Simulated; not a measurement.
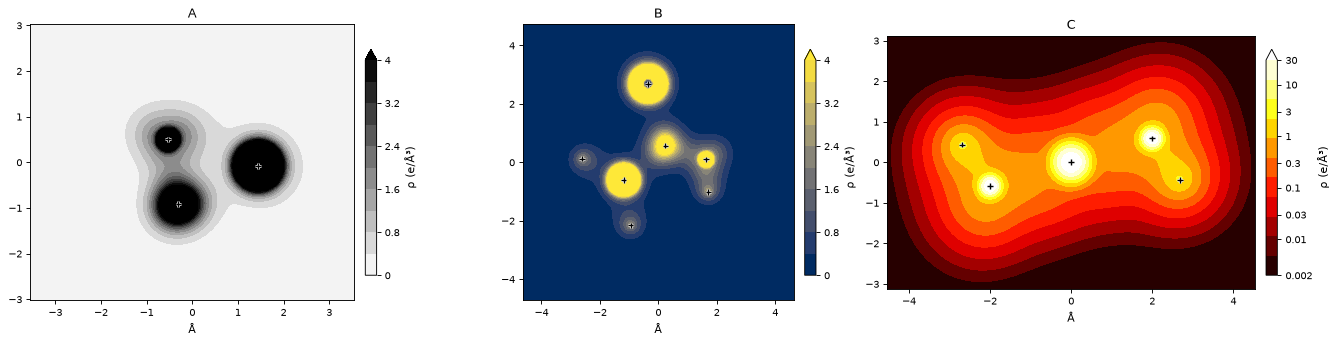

The electron density of 3 systems, each on a plane through atoms (crosses mark nuclei in the plane).

All numbers below come from isolated molecule in a Gaussian basis; Kohn-Sham density functional theory, functional PBE0.

System 1: AlB2H6 (SMILES [BH3-][Al+][BH3-]) (charge −1), the plane of atoms Al1, B2 and H6. Geometry: PBE0-D3(BJ)/def2-SVPD.

```xyz
9

Al   -1.6649    0.1138    0.8929
B    -0.3994   -1.2178   -0.0868
B    -2.9310    1.4446    1.8729
H     0.6797   -0.6424   -0.2694
H    -0.9338   -1.5200   -1.1601
H    -0.2625   -2.2080    0.6409
H    -3.0549    2.4431    1.1544
H    -4.0151    0.8735    2.0381
H    -2.4061    1.7326    2.9547
```

System 2: CH2GaO (SMILES [CH2]1[O+]=[Ga-2]1) (charge −1), the plane of atoms C1, Ga2 and O3. Geometry: r2SCAN-D4/def2-SVPD; the highest occupied orbital lies above zero, a sign that basis and functional describe the outermost electron poorly.

```
atom   x (Å)    y (Å)    z (Å)
   C  1.6676  -0.5003  -0.8114
  Ga  1.1305   1.0077   0.4762
   O  0.2615  -0.2787  -0.6792
   H  2.0459  -0.3222  -1.8423
   H  1.9872  -1.5111  -0.4743
```

System 3: CH5GaInN, the plane of atoms C1, N4 and In3. Geometry: BLYP-D3(BJ)/def2-SVP; core potentials replace the inner electrons of In.

```yaml
atoms:
  - { symbol: C, position_ang: [-0.4373, 0.4343, 0.0262] }
  - { symbol: Ga, position_ang: [-2.8747, 1.2409, 1.3954] }
  - { symbol: In, position_ang: [-3.0051, 0.7504, -1.9631] }
  - { symbol: N, position_ang: [-1.8659, 0.7652, -0.0828] }
  - { symbol: H, position_ang: [-0.0554, 0.5041, 1.0701] }
  - { symbol: H, position_ang: [0.1999, 1.1125, -0.5886] }
  - { symbol: H, position_ang: [-2.2185, 1.3044, 2.8306] }
  - { symbol: H, position_ang: [-4.3914, 1.5560, 1.0459] }
  - { symbol: H, position_ang: [-0.2177, -0.6025, -0.3211] }
```

**Match each panel to its system.**

Panel A is system 2, CH2GaO: the plane holds C, Ga and O. C–O (1.43 Å): ρ at the midpoint is about 2 e/Å³, with its minimum of 1.7 e/Å³ about 0.6 Å from C. Panel B is system 3, CH5GaInN: the plane holds C, Ga, In, N and H. C–N (1.47 Å): the density is about 1.8 e/Å³ at the midpoint. Panel C is system 1, AlB2H6: the plane holds Al, B and H. Al–B (2.08 Å): ρ at the midpoint is about 0.56 e/Å³.

Time and hardware: 3 timed runs behind this (inputs of 5 to 9 atoms) took 1.3 to 7.5 s of wall time each, on 2 threads of Intel Xeon 6975P-C (Granite Rapids). Launch command: `dft run input.yaml --threads 2 --pin off --max-ram 4350MiB --events-out events.jsonl --progress --plain --runs-dir runs`. The hosts were shared with other jobs. The program was a development build.
